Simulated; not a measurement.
# Hf2Ir3: one candidate of a structure search, part 2 of 3

Where does this trial cell of Hf2Ir3 go when cell and atoms are let free?

DFT PBE, scalar-relativistic, plane waves, PAW.

## Step 3: Coarse relaxation

input.yaml reads:

```yaml
crystal:
  lattice:
    - [4.48051448, 0.0, 0.0]
    - [0.0, 4.48051448, 0.0]
    - [0.0, 0.0, 4.48051448]
  atoms:
    - { symbol: Hf, position: [0.5, 0.5, 0.5] }
    - { symbol: Hf, position: [0.0, 0.0, 0.0] }
    - { symbol: Ir, position: [0.5, 0.0, 0.0] }
    - { symbol: Ir, position: [0.0, 0.5, 0.0] }
    - { symbol: Ir, position: [0.0, 0.0, 0.5] }
basis:
  ecutwfc: 420
kpoints:
  mp_grid: { grid: [4, 4, 4] }
hamiltonian:
  xc: pbe
scf:
  occupations: { method: gaussian, width: 0.1 }
  lower_state_search: "off"
output:
  forces: true
  stress: true
  eigenvalues: true
relax:
  adjacent_minimum: "off"
  f_tol: 0.04
  max_steps: 70
  cell: { stress_tol: 0.4 }
```

Started as:

```
dft run input.yaml --threads 1 --pin off --max-ram 2560MiB --backend cpu --events-out ev --progress --plain --runs-dir out
```

Output:

```text
Warning: RAYON_NUM_THREADS=1 ignored (pool sized by the plan → 1); use --threads N
Engine: dft, x86_64-unknown-linux-gnu
Pseudopotentials: kind: paw
Pseudopotential: Hf, paw, valence charge 26, recommended cutoff 420 eV (normal), Hf.paw
Pseudopotential: Ir, paw, valence charge 17, recommended cutoff 420 eV (normal), Ir.paw
Functional definition: PBE
  parameter kappa = 0.804
  parameter beta = 0.06672455060314922
  exchange = pbe_x(kappa = kappa, mu = beta*pi^2/3)
  correlation = pbe_c(beta = beta)
Crystal: 5 atoms, lattice volume = 89.946 Å³
Basis set: ecut = 420 eV, 1791 PW (Γ), exchange–correlation on 60×60×60 points (8 copies of the dense FFT grid, shifted against one another)
Bands: 62, of which v1, the nominal top of the filled ones, is band 52 counted from 1 (51 counted from 0)
Symmetry: 48 space group operations
Space group: Pm-3m (ITA 221), of the structure as read, at distance tolerance 4.5e-5 Å
k-points: 10 of 64
Non-local potential: Hf, projectors of the file, l = 0: 3, l = 1: 2, l = 2: 2, l = 3: 3
Non-local potential: Ir, projectors of the file, l = 0: 3, l = 1: 2, l = 2: 2, l = 3: 1
PAW form: soft (Blöchl's): semilocal exchange-correlation on the pseudo side does not see the compensation charge
PAW one-centre angular grid: Hf, 590 points (default); XC on 64 Gauss nodes
PAW one-centre angular grid: Ir, 590 points (default); XC on 64 Gauss nodes
Initial density: superposition of atomic densities (neutral atoms: chi_scale 0, normalization atom), corrected by the library's trained network
Initial wavefunctions: pseudopotential atomic-orbital guess
Functional: x = pbe(κ = 0.804, μ = 0.2195149727645171), c = pbe(β = 0.06672455060314922)
SCF iter   1: F=—  HF=-67242.053151 eV  |F-HF|=—  |Δ(HF+E_count)|=         —  Δρ=1.43e-2  dr2=3.42e-1  ethr=1.77e-3  ⟨swp⟩=5.5  Hψ=2083  notcnv=0  defer=2
preconditioner: auto → Resta (q_TF=auto, 2.791 Å⁻¹)  ε∞=6.8  [insulator: Δε(μ)=0.253 eV  Ē_g=14.024 eV  σ=0.100 eV  W_gap=0.71  n_scr=26 (ndim 8)  ℏωp=33.9 eV  f_vac=0.000  D(μ)=4.13/eV (n_scr^D=32)  ε∞_Penn≈6.8]
SCF iter   2: F=—  HF=-67242.004427 eV  |F-HF|=—  |Δ(HF+E_count)|=   4.87e-2  Δρ=6.33e-3  dr2=7.81e-2  ethr=3.32e-4  ⟨swp⟩=1.1  Hψ=721  notcnv=0  defer=2
SCF iter   3: F=—  HF=-67241.997867 eV  |F-HF|=—  |Δ(HF+E_count)|=   6.56e-3  Δρ=1.19e-3  dr2=1.77e-3  ethr=7.58e-5  ⟨swp⟩=2.0  Hψ=867  notcnv=0  defer=2
SCF iter   4: F=—  HF=-67241.997331 eV  |F-HF|=—  |Δ(HF+E_count)|=   5.36e-4  Δρ=7.05e-4  dr2=2.94e-4  ethr=1.72e-6  ⟨swp⟩=2.7  Hψ=1101  notcnv=0  defer=2
SCF iter   5: F=—  HF=-67241.997245 eV  |F-HF|=—  |Δ(HF+E_count)|=   8.62e-5  Δρ=2.72e-4  dr2=4.70e-5  ethr=2.85e-7  ⟨swp⟩=2.2  Hψ=876  notcnv=0  defer=2
SCF iter   6: F=—  HF=-67241.997061 eV  |F-HF|=—  |Δ(HF+E_count)|=   1.84e-4  Δρ=5.37e-5  dr2=2.19e-6  ethr=4.57e-8  ⟨swp⟩=2.3  Hψ=1012  notcnv=0  defer=8
SCF iter   7: F=—  HF=-67241.997060 eV  |F-HF|=—  |Δ(HF+E_count)|=   1.37e-6  Δρ=3.06e-5  dr2=7.19e-7  ethr=2.13e-9  ⟨swp⟩=2.9  Hψ=1121  notcnv=0  defer=8
SCF iter   8: F=—  HF=-67241.997060 eV  |F-HF|=—  |Δ(HF+E_count)|=   3.12e-8  Δρ=1.11e-5  dr2=1.29e-7  ethr=6.98e-10  ⟨swp⟩=2.1  Hψ=793  notcnv=0  defer=8
SCF iter   9: F=-67241.997060 eV  HF=-67241.997060 eV  |F-HF|=3.06e-10  |Δ(HF+E_count)|=   1.49e-8  Δρ=2.31e-6  dr2=5.73e-9  ethr=9.71e-11  ⟨swp⟩=9.1  Hψ=2567  notcnv=0
SCF 1 converged in 9 iterations: F = -67241.997060 eV  dr2 = 5.73e-9
relax step   1: F+E_penalty+E_count = -67241.99705972 eV  Δ(F+E_penalty+E_count) = +0.000e0 eV  max|allowed force component| = 2.961e-29 eV/Å  Δτ_max = 0.0000 Å  P = +39.137 GPa  Ω = 89.946 Å³  (9 SCF iters, dr2 threshold 1.00e-7 eV, accepted)
Crystal: 5 atoms, lattice volume = 103.753 Å³
Basis set: ecut = 420 eV, 2007 PW (Γ), exchange–correlation on 60×60×60 points (8 copies of the dense FFT grid, shifted against one another)
Initial density: handed on by an earlier stage of this run
Initial wavefunctions: those handed on with the density
iter 1 solved again at ethr=5.41e-4 eV; its pass at ethr=3.10e-3 eV (dr2=5.58e-1 eV) is discarded
SCF iter   1: F=—  HF=-67243.930918 eV  |F-HF|=—  |Δ(HF+E_count)|=         —  Δρ=1.58e-2  dr2=5.60e-1  ethr=5.41e-4  ⟨swp⟩=1.3  Hψ=3079  notcnv=0
preconditioner: auto → Resta (q_TF=auto, 2.725 Å⁻¹)  ε∞=8.1  [insulator: Δε(μ)=0.185 eV  Ē_g=11.403 eV  σ=0.100 eV  W_gap=0.69  n_scr=32 (ndim 8)  ℏωp=30.3 eV  f_vac=0.000  D(μ)=4.70/eV (n_scr^D=32)  ε∞_Penn≈8.1]
SCF iter   2: F=—  HF=-67243.834386 eV  |F-HF|=—  |Δ(HF+E_count)|=   9.65e-2  Δρ=8.05e-3  dr2=1.58e-1  ethr=5.41e-4  ⟨swp⟩=2.0  Hψ=874  notcnv=0
SCF iter   3: F=—  HF=-67243.816252 eV  |F-HF|=—  |Δ(HF+E_count)|=   1.81e-2  Δρ=3.87e-3  dr2=1.92e-2  ethr=1.54e-4  ⟨swp⟩=2.0  Hψ=1193  notcnv=0
SCF iter   4: F=—  HF=-67243.784557 eV  |F-HF|=—  |Δ(HF+E_count)|=   3.17e-2  Δρ=1.15e-3  dr2=2.14e-3  ethr=1.87e-5  ⟨swp⟩=2.5  Hψ=1165  notcnv=0  defer=3
SCF iter   5: F=—  HF=-67243.784557 eV  |F-HF|=—  |Δ(HF+E_count)|=   8.98e-7  Δρ=5.43e-4  dr2=2.34e-4  ethr=2.08e-6  ⟨swp⟩=2.1  Hψ=1090  notcnv=0  defer=3
SCF iter   6: F=—  HF=-67243.784486 eV  |F-HF|=—  |Δ(HF+E_count)|=   7.19e-5  Δρ=1.23e-4  dr2=2.08e-5  ethr=2.27e-7  ⟨swp⟩=2.1  Hψ=995  notcnv=0  defer=3
SCF iter   7: F=—  HF=-67243.784462 eV  |F-HF|=—  |Δ(HF+E_count)|=   2.35e-5  Δρ=7.57e-5  dr2=5.75e-6  ethr=2.02e-8  ⟨swp⟩=3.0  Hψ=1128  notcnv=0  defer=3
SCF iter   8: F=—  HF=-67243.784463 eV  |F-HF|=—  |Δ(HF+E_count)|=   1.40e-6  Δρ=2.42e-5  dr2=6.92e-7  ethr=5.58e-9  ⟨swp⟩=2.0  Hψ=1025  notcnv=0  defer=3
SCF iter   9: F=-67243.784462 eV  HF=-67243.784462 eV  |F-HF|=9.57e-8  |Δ(HF+E_count)|=   1.22e-6  Δρ=7.39e-6  dr2=5.94e-8  ethr=4.85e-10  ⟨swp⟩=9.5  Hψ=2613  notcnv=0
SCF 2 converged in 9 iterations: F = -67243.784462 eV  dr2 = 5.94e-8
relax step   2: F+E_penalty+E_count = -67243.78446216 eV  Δ(F+E_penalty+E_count) = -1.787e0 eV  max|allowed force component| = 1.403e-29 eV/Å  Δτ_max = 0.0000 Å  P = +6.550 GPa  Ω = 103.753 Å³  energy of the carried Pulay correction = -1.391e-2 eV  (9 SCF iters, dr2 threshold 5.00e-7 eV, accepted)
Crystal: 5 atoms, lattice volume = 107.051 Å³
Basis set: ecut = 420 eV, 2103 PW (Γ), exchange–correlation on 60×60×60 points (8 copies of the dense FFT grid, shifted against one another)
iter 1 solved again at ethr=2.46e-5 eV; its pass at ethr=3.10e-3 eV (dr2=2.54e-2 eV) is discarded
SCF iter   1: F=—  HF=-67243.870895 eV  |F-HF|=—  |Δ(HF+E_count)|=         —  Δρ=3.53e-3  dr2=2.82e-2  ethr=2.46e-5  ⟨swp⟩=2.3  Hψ=2732  notcnv=0
preconditioner: auto → Resta (q_TF=auto, 2.711 Å⁻¹)  ε∞=10.2  [insulator: Δε(μ)=0.193 eV  Ē_g=9.415 eV  σ=0.100 eV  W_gap=0.76  n_scr=32 (ndim 8)  ℏωp=28.5 eV  f_vac=0.000  D(μ)=4.97/eV (n_scr^D=32)  ε∞_Penn≈10.2]
SCF iter   2: F=—  HF=-67243.866080 eV  |F-HF|=—  |Δ(HF+E_count)|=   4.82e-3  Δρ=1.87e-3  dr2=8.76e-3  ethr=2.46e-5  ⟨swp⟩=2.0  Hψ=652  notcnv=0
SCF iter   3: F=—  HF=-67243.864068 eV  |F-HF|=—  |Δ(HF+E_count)|=   2.01e-3  Δρ=4.05e-4  dr2=2.57e-4  ethr=8.51e-6  ⟨swp⟩=2.0  Hψ=994  notcnv=0
SCF iter   4: F=—  HF=-67243.863869 eV  |F-HF|=—  |Δ(HF+E_count)|=   1.99e-4  Δρ=2.37e-4  dr2=7.03e-5  ethr=2.50e-7  ⟨swp⟩=2.2  Hψ=1122  notcnv=0
SCF iter   5: F=—  HF=-67243.864036 eV  |F-HF|=—  |Δ(HF+E_count)|=   1.67e-4  Δρ=7.57e-5  dr2=9.20e-6  ethr=6.83e-8  ⟨swp⟩=2.0  Hψ=1095  notcnv=0
SCF iter   6: F=—  HF=-67243.864039 eV  |F-HF|=—  |Δ(HF+E_count)|=   2.86e-6  Δρ=6.60e-5  dr2=4.10e-6  ethr=8.93e-9  ⟨swp⟩=2.2  Hψ=1101  notcnv=0
SCF iter   7: F=-67243.864034 eV  HF=-67243.864034 eV  |F-HF|=3.00e-7  |Δ(HF+E_count)|=   5.24e-6  Δρ=1.87e-5  dr2=4.80e-7  ethr=4.85e-10  ⟨swp⟩=4.3  Hψ=3017  notcnv=0
SCF 3 converged in 7 iterations: F = -67243.864034 eV  dr2 = 4.80e-7
relax step   3: F+E_penalty+E_count = -67243.86403363 eV  Δ(F+E_penalty+E_count) = -7.957e-2 eV  max|allowed force component| = 3.418e-29 eV/Å  Δτ_max = 0.0000 Å  P = +1.608 GPa  Ω = 107.051 Å³  energy of the carried Pulay correction = -1.695e-2 eV  (7 SCF iters, dr2 threshold 5.00e-7 eV, accepted)
Crystal: 5 atoms, lattice volume = 108.289 Å³
iter 1 solved again at ethr=3.44e-6 eV; its pass at ethr=3.10e-3 eV (dr2=3.54e-3 eV) is discarded
SCF iter   1: F=—  HF=-67243.869558 eV  |F-HF|=—  |Δ(HF+E_count)|=         —  Δρ=1.30e-3  dr2=3.84e-3  ethr=3.44e-6  ⟨swp⟩=2.0  Hψ=2528  notcnv=0
preconditioner: auto → Resta (q_TF=auto, 2.706 Å⁻¹)  ε∞=10.1  [insulator: Δε(μ)=0.175 eV  Ē_g=9.390 eV  σ=0.100 eV  W_gap=0.74  n_scr=32 (ndim 8)  ℏωp=28.3 eV  f_vac=0.000  D(μ)=5.04/eV (n_scr^D=32)  ε∞_Penn≈10.1]
SCF iter   2: F=—  HF=-67243.868924 eV  |F-HF|=—  |Δ(HF+E_count)|=   6.34e-4  Δρ=6.55e-4  dr2=1.09e-3  ethr=3.44e-6  ⟨swp⟩=2.0  Hψ=650  notcnv=0
SCF iter   3: F=—  HF=-67243.868734 eV  |F-HF|=—  |Δ(HF+E_count)|=   1.90e-4  Δρ=2.28e-4  dr2=8.98e-5  ethr=1.05e-6  ⟨swp⟩=2.0  Hψ=1061  notcnv=0
SCF iter   4: F=—  HF=-67243.868869 eV  |F-HF|=—  |Δ(HF+E_count)|=   1.35e-4  Δρ=9.01e-5  dr2=1.43e-5  ethr=8.71e-8  ⟨swp⟩=3.0  Hψ=1173  notcnv=0
SCF iter   5: F=—  HF=-67243.868870 eV  |F-HF|=—  |Δ(HF+E_count)|=   5.33e-7  Δρ=3.36e-5  dr2=1.21e-6  ethr=1.39e-8  ⟨swp⟩=2.0  Hψ=1122  notcnv=0
SCF iter   6: F=-67243.868869 eV  HF=-67243.868869 eV  |F-HF|=2.41e-7  |Δ(HF+E_count)|=   2.96e-7  Δρ=8.48e-6  dr2=1.00e-7  ethr=4.85e-10  ⟨swp⟩=6.4  Hψ=2798  notcnv=0
SCF 4 converged in 6 iterations: F = -67243.868869 eV  dr2 = 1.00e-7
relax step   4: F+E_penalty+E_count = -67243.86886911 eV  Δ(F+E_penalty+E_count) = -4.835e-3 eV  max|allowed force component| = 8.493e-30 eV/Å  Δτ_max = 0.0000 Å  P = -0.053 GPa  Ω = 108.289 Å³  energy of the carried Pulay correction = -1.807e-2 eV  (6 SCF iters, dr2 threshold 5.00e-7 eV, accepted)
Basis set: ecut = 420 eV, 2103 PW (Γ), exchange–correlation on 64×64×64 points (8 copies of the dense FFT grid, shifted against one another)
Initial wavefunctions: pseudopotential atomic-orbital guess (no wavefunctions were taken with the density)
iter 1 solved again at ethr=2.88e-7 eV; its pass at ethr=3.10e-3 eV (dr2=2.97e-4 eV) is discarded
SCF iter   1: F=—  HF=-67243.882830 eV  |F-HF|=—  |Δ(HF+E_count)|=         —  Δρ=8.11e-4  dr2=3.52e-5  ethr=2.88e-7  ⟨swp⟩=3.0  Hψ=3459  notcnv=0
preconditioner: auto → Resta (q_TF=auto, 2.706 Å⁻¹)  ε∞=10.1  [insulator: Δε(μ)=0.165 eV  Ē_g=9.399 eV  σ=0.100 eV  W_gap=0.72  n_scr=32 (ndim 8)  ℏωp=28.3 eV  f_vac=0.000  D(μ)=5.04/eV (n_scr^D=32)  ε∞_Penn≈10.1]
SCF iter   2: F=—  HF=-67243.884425 eV  |F-HF|=—  |Δ(HF+E_count)|=   1.60e-3  Δρ=4.17e-4  dr2=1.14e-5  ethr=3.42e-8  ⟨swp⟩=2.1  Hψ=1024  notcnv=0
SCF iter   3: F=—  HF=-67243.884951 eV  |F-HF|=—  |Δ(HF+E_count)|=   5.25e-4  Δρ=8.14e-5  dr2=5.63e-7  ethr=1.10e-8  ⟨swp⟩=2.0  Hψ=931  notcnv=0
SCF iter   4: F=—  HF=-67243.884973 eV  |F-HF|=—  |Δ(HF+E_count)|=   2.23e-5  Δρ=1.04e-5  dr2=4.96e-8  ethr=5.47e-10  ⟨swp⟩=2.7  Hψ=1125  notcnv=0
SCF iter   5: F=—  HF=-67243.884973 eV  |F-HF|=—  |Δ(HF+E_count)|=   1.93e-7  Δρ=3.07e-6  dr2=4.49e-9  ethr=4.81e-11  ⟨swp⟩=2.0  Hψ=1088  notcnv=0
SCF iter   6: F=-67243.884973 eV  HF=-67243.884973 eV  |F-HF|=1.98e-9  |Δ(HF+E_count)|=   1.61e-8  Δρ=8.91e-7  dr2=1.02e-9  ethr=3.11e-12  ⟨swp⟩=4.6  Hψ=2216  notcnv=0
SCF 5 converged in 6 iterations: F = -67243.884973 eV  dr2 = 1.02e-9
relax step   5: F+E_penalty+E_count = -67243.88497322 eV  Δ(F+E_penalty+E_count) = -1.610e-2 eV  max|allowed force component| = 1.404e-29 eV/Å  Δτ_max = 0.0000 Å  P = +0.045 GPa  Ω = 108.289 Å³  stress off target by 4.51e-2 GPa  SCF on the basis re-selected at this cell (its energy is not comparable with the rows above)  (6 SCF iters)
basis re-selected at this cell: Δ(F+E_penalty+E_count) = -1.610e-2 eV, ΔP = +0.098 GPa vs the last step (what re-selecting the basis moved, of the pressure what is left beyond the Pulay correction that the steps carried, after the strain that the cell walked since its last selection, with what the two solves' SCF thresholds leave and, on support functions, any second-order correction that the steps lacked; it is no measure of the basis error at this ecutwfc). The dense FFT grid was sized anew with the basis: this SCF ran on 32×32×32 points, the steps before it on 30×30×30, so part of this shift can come from that change (see relax.cell in the input reference). This SCF's stress stands 4.51e-2 GPa from its target on what of the cell is left free (relax.cell.stress_tol is 4.00e-1 GPa) and its largest allowed force component is 1.40e-29 eV/Å (relax.f_tol is 4.00e-2 eV/Å): within both
SCF converged after 6 iterations
Free energy (F): -67243.884973 eV
Harris-Foulkes:  -67243.884973 eV  (|F-HF|=1.98e-9)
Internal energy: -67243.859756 eV  (E = F + TS)
E sigma→0 (E₀):  -67243.872365 eV
Entropy (-TS):   -0.025217 eV (-5.043 meV/atom)
Fermi energy:    17.240616 eV
--- Per-component energies (eV) ---
  E_band       = -719.482494
  E_kinetic    = 2718.980428
  E_local      = -16868.971491  (includes V_loc(G=0)·N_el)
  E_nonlocal   = -2260.626255
  E_hartree    = 7487.134297
  E_xc         = -1398.654455
  E_vxc        = -1425.056952  (∫ρ·V_xc dr)
  E_paw        = -41530.224284  (= ΣΔE_a)
  E_vpaw       = 2141.920105  (= ΣTr[D̂ρ^β])
  E_aug_tail   = 0.000177  (compensation charges beyond the density's cutoff)
  E_ewald      = -15391.498173
  E_smearing   = -0.025217  (= −TS)
  E_closure    = 0.000000  (closes the sum)
  Σ components = -67243.884973   (vs F -67243.884973, Δ=0.00e0)
--- Forces (eV/Å), atoms counted from 1 ---
  atom   1  Hf    -0.00000000     0.00000000     0.00000000
  atom   2  Hf     0.00000000     0.00000000     0.00000000
  atom   3  Ir    -0.00000000     0.00000000     0.00000000
  atom   4  Ir     0.00000000     0.00000000     0.00000000
  atom   5  Ir     0.00000000     0.00000000     0.00000000
  max |Σ_I F_I| component: 2.73e-29 eV/Å
--- Stress (GPa, compression-positive) ---
        0.045140      -0.000000      -0.000000
       -0.000000       0.045140       0.000000
       -0.000000       0.000000       0.045140
  P = ⅓ Tr σ = 0.0451 GPa (0.451 kbar)
--- Band table (eV; the first three rows and the last of 10) ---
  k-point 0: bands = ["-74.2126", "-74.2095", "-74.2095", "-46.8445", "-43.9770", "-31.5150", "-31.5150", "-31.5150", "-31.0330", "-31.0330", "-31.0330", "-31.0278", "-31.0278", "-31.0278", "-15.3025", "-15.3025", "-15.3025", "-12.8177", "-12.8177", "-12.8177", "3.1598", "3.1598", "3.1598", "3.1645", "3.1645", "3.1645", "3.1733", "6.1681", "6.1681", "6.1681", "6.1775", "6.1775", "6.1775", "6.1942", "9.7815", "12.1766", "12.1766", "12.1766", "12.3347", "12.3347", "12.9786", "13.7162", "13.7162", "15.3229", "15.3229", "15.3229", "16.7568", "16.7568", "16.7568", "17.1309", "17.9851", "17.9851", "18.3541", "18.3541", "18.3541", "19.6525", "19.6525", "19.6525", "20.5393", "20.5393", "22.3577", "23.8924"]
  k-point 1: bands = ["-74.2122", "-74.2098", "-74.2095", "-46.8445", "-43.9818", "-31.5144", "-31.5144", "-31.4864", "-31.0341", "-31.0324", "-31.0324", "-31.0287", "-31.0287", "-31.0279", "-15.3044", "-15.3026", "-15.3026", "-12.9410", "-12.8211", "-12.8211", "3.1594", "3.1598", "3.1598", "3.1642", "3.1645", "3.1645", "3.1731", "6.1410", "6.1623", "6.1623", "6.1740", "6.1740", "6.1768", "6.1935", "10.3102", "12.2669", "12.3956", "12.5889", "12.5889", "12.6370", "13.6576", "13.8137", "14.0619", "15.1482", "15.4957", "15.4957", "15.8146", "15.8146", "16.3041", "16.7575", "16.7753", "18.0165", "18.0165", "18.0651", "18.4569", "19.4159", "19.6296", "20.5794", "20.5794", "20.7256", "22.8651", "22.9781"]
  k-point 2: bands = ["-74.2116", "-74.2102", "-74.2095", "-46.8445", "-43.9867", "-31.5140", "-31.5140", "-31.4575", "-31.0353", "-31.0311", "-31.0311", "-31.0303", "-31.0303", "-31.0280", "-15.3062", "-15.3027", "-15.3027", "-13.0623", "-12.8245", "-12.8245", "3.1589", "3.1599", "3.1599", "3.1639", "3.1645", "3.1645", "3.1730", "6.1186", "6.1544", "6.1544", "6.1729", "6.1729", "6.1761", "6.1929", "11.0933", "12.3516", "12.3673", "12.4479", "13.2588", "13.2588", "13.6970", "14.6728", "14.7849", "14.7849", "14.9653", "15.1492", "15.7645", "15.7645", "15.8289", "16.0859", "16.7581", "17.5918", "17.5918", "18.2545", "18.3799", "18.4534", "19.6069", "19.6105", "21.3121", "21.3121", "21.7478", "23.2071"]
  k-point 9: bands = ["-74.2102", "-74.2102", "-74.2102", "-46.8445", "-44.0059", "-31.4631", "-31.4631", "-31.4462", "-31.0517", "-31.0517", "-31.0517", "-31.0110", "-31.0110", "-31.0110", "-15.3047", "-15.3047", "-15.3047", "-13.0760", "-13.0760", "-13.0760", "3.1594", "3.1594", "3.1594", "3.1649", "3.1649", "3.1649", "3.1729", "6.1055", "6.1055", "6.1055", "6.1537", "6.1537", "6.1537", "6.1898", "13.0328", "13.0328", "13.0328", "13.1915", "14.9028", "14.9028", "14.9028", "15.5586", "15.5586", "15.5586", "15.6372", "15.6372", "15.6372", "15.8904", "15.8904", "16.4313", "16.8367", "16.8367", "16.8367", "17.5856", "17.5856", "17.5856", "19.1338", "19.1338", "19.3569", "19.3569", "20.7515", "21.0664"]
--- Relaxed structure (4 steps of the walk, 4 accepted, 1 SCFs on fresh bases) ---
  F+E_penalty+E_count = -67243.88497322 eV   max|allowed force component| = 1.404e-29 eV/Å   (the final SCF, on the basis selected at the relaxed cell)
  cell:  # Å, volume = 108.2893 Å³
    - [4.766451361602411, -1.9780905470477233e-33, -2.1185229388259594e-33]
    - [-9.509279100411977e-34, 4.766451361602411, 1.2839532962581572e-34]
    - [-2.1185229388259594e-33, 1.2839532962581572e-34, 4.766451361602411]
  atoms:
    - { symbol: Hf, position: [0.5, 0.5, 0.5] }
    - { symbol: Hf, position: [-9.85063093925926e-37, -1.3432678552800112e-37, -1.3432678553158478e-37] }
    - { symbol: Ir, position: [0.5, -4.1417425538141804e-37, -4.701437493560882e-37] }
    - { symbol: Ir, position: [-9.268548201623639e-36, 0.5, 4.2536815417941345e-37] }
    - { symbol: Ir, position: [-9.268548201630973e-36, 4.8133764813935665e-37, 0.5] }
```

Wall time 15 s (1 thread of AMD EPYC 7B13 (Zen 3), shared host); peak memory 0.48 GiB.

The steps of the relaxation:

```
step  E - E(step 1) (eV/cell)  largest force component (eV/Å)  pressure (GPa)  volume (Å³)
   1                   0.0000                          0.0000           39.14        89.95
   2                  -1.7874                          0.0000            6.55       103.75
   3                  -1.8670                          0.0000            1.61       107.05
   4                  -1.8718                          0.0000           -0.05       108.29
   5                  -1.8879                          0.0000            0.05       108.29
```

Step 1 is the start. Step 5 repeats the geometry before it on a plane-wave basis chosen anew for that cell, so its energy need not be comparable with the rows above.

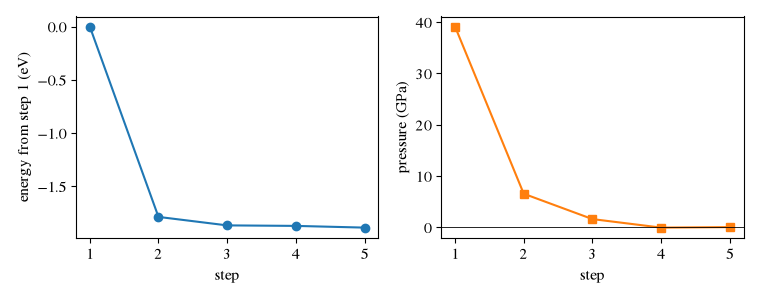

Energy and pressure along the relaxation.

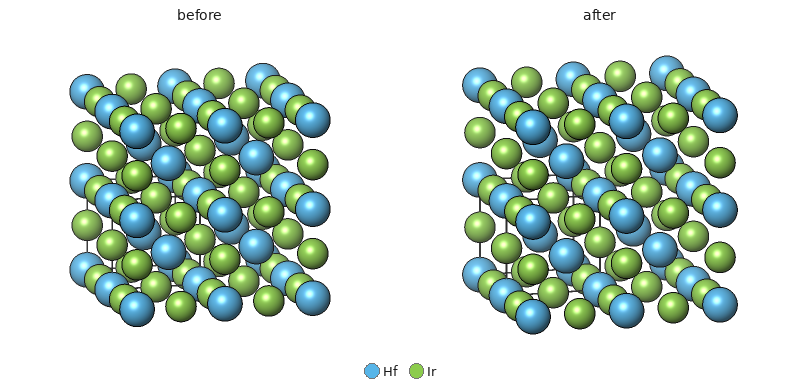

Before and after, at one scale.

|  | before | after | change |
| --- | --- | --- | --- |
| a (Å) | 4.481 | 4.766 | +6.4 % |
| b (Å) | 4.481 | 4.766 | +6.4 % |
| c (Å) | 4.481 | 4.766 | +6.4 % |
| volume (Å³/atom) | 17.99 | 21.66 | +20.4 % |
| shortest distance (Å) | 2.240 | 2.383 | +6.4 % |
| space group (0.01 Å) | Pm-3m | Pm-3m | same |

Forces and stress were held to the start's 48 operations: a distortion of lower symmetry was not tested.

(Continued in part 3 of 3.)
